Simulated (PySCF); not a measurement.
# C$_{3}$H$_{6}$OS: what the fields show

Input

```
{"job": {"kind": "nmr", "xc": "revPBE", "basis": "pcSseg-1", "every": 1, "pop": false}, "charge": 0, "multiplicity": 1}
C      1.761712     0.284757     0.092064
C      0.872375    -0.296066    -0.678051
S     -0.481806    -1.275057     0.091239
C     -1.588912     0.174381    -0.319358
O     -0.235907    -1.001233     1.511471
H      1.687009     0.158014     1.161668
H      2.557733     0.904599    -0.283436
H      0.861296    -0.261524    -1.754966
H     -2.572892    -0.027627     0.094733
H     -1.156860     1.038984     0.167488
H     -1.662002     0.315423    -1.391899
```

Command:

```sh
OMP_NUM_THREADS=1 python ens_run.py task.json out
```

Geometry: GFN2-xTB, coordinate held.

These are results of PySCF, revPBE/pcSseg-1, SCF density, gas phase, non-relativistic, not measurements.

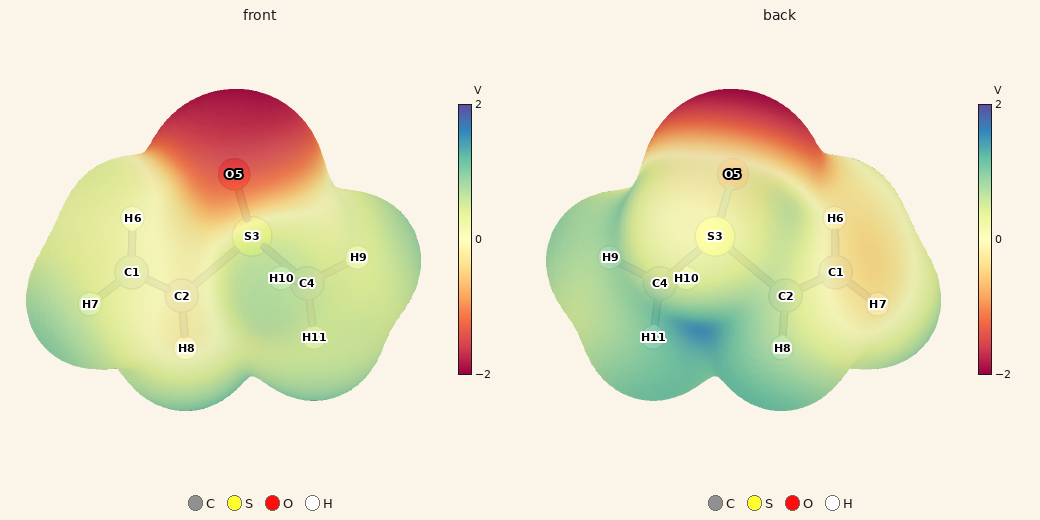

Figure 1. The electrostatic potential painted on the density surface at 0.002 e/bohr³, seen from the front and from behind; the colour scale runs from red (negative) to blue (positive).

**Which sites attract a positive test charge, and which a negative one?**

A positive charge is drawn to the negative regions and a negative charge to the positive ones. The most negative region (about −1.9 V) lies over O5, the most positive (about +1.5 V) over C2 and S3. O5 is a likely acceptor of a hydrogen bond.

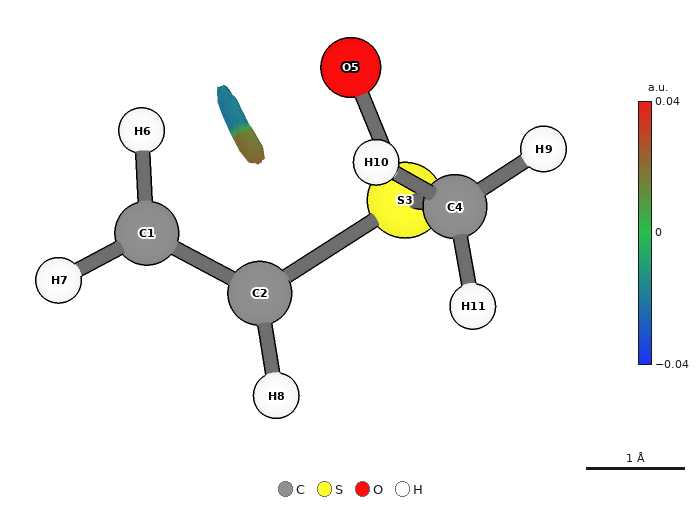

Figure 2. Non-covalent interaction (NCI) plot: the surface where the reduced density gradient is 0.4, for densities under 0.05 a.u., coloured by sign(λ₂)ρ; seen at a tilt.

**Identify the weak interactions.**

Between H6 and C1 on one side and O5 and S3 on the other: a weak contact, attractive (blue-green) on one side and crowded (olive to red) on the other.

Timing: the revPBE/pcSseg-1 NMR shielding run behind this (11 atoms in its input) took 16 s (wall time) on one thread of Intel Xeon Platinum 8488C, with a peak memory of 0.53 GiB. The host was shared with other jobs, which can slow a run.
